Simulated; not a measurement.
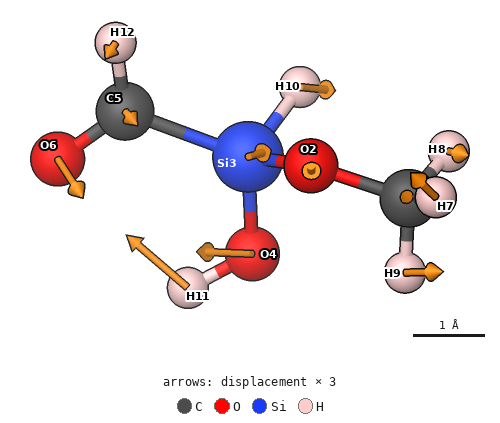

A relaxation of C2H6O3Si (coarse preliminary run). The starting structure is drawn; orange arrows show the displacements, magnified 3 times. The two geometries are superimposed by the best rigid fit.

The picture is a ball-and-stick view, seen at a tilt.

The start comes from a force field.

Theory: RKS PBE-D4/def2-SVP. Set-up: force threshold 0.03 eV/Å; at most 200 steps.

Q: Describe the change and its energy.

A: The largest move after the best rigid fit is that of an H atom, 0.39 Å. By element the largest moves are H 0.39 Å, O 0.38 Å, Si 0.20 Å, C 0.12 Å. Some distances before and after: O–Si 1.566 → 1.669 Å, C–Si 1.878 → 1.941 Å, H–O 1.037 → 0.985 Å, C–H 1.057 → 1.108 Å. Among the angles between lasting bonds that change: O–Si–C 114.3° → 101.0°, C–Si–H 108.4° → 117.8°, O–Si–C 112.6° → 103.7°. Over 8 accepted moves (9 points after the start) the energy falls by 14.4 kcal/mol. Largest force component: 5.9 eV/Å at the start, 0.023 eV/Å at the end. The line search rejected the trial step at point 8 of the run, counted from 0.

Cost: the run behind this (12 atoms in its input) took 14 s (wall time) on 4 threads of Arm Neoverse V2. Launch command: `dft run in.yaml --threads 4 --pin off --events-out ev --progress --plain --max-ram 10444MiB`. The host was shared with other jobs. The program was a development build.
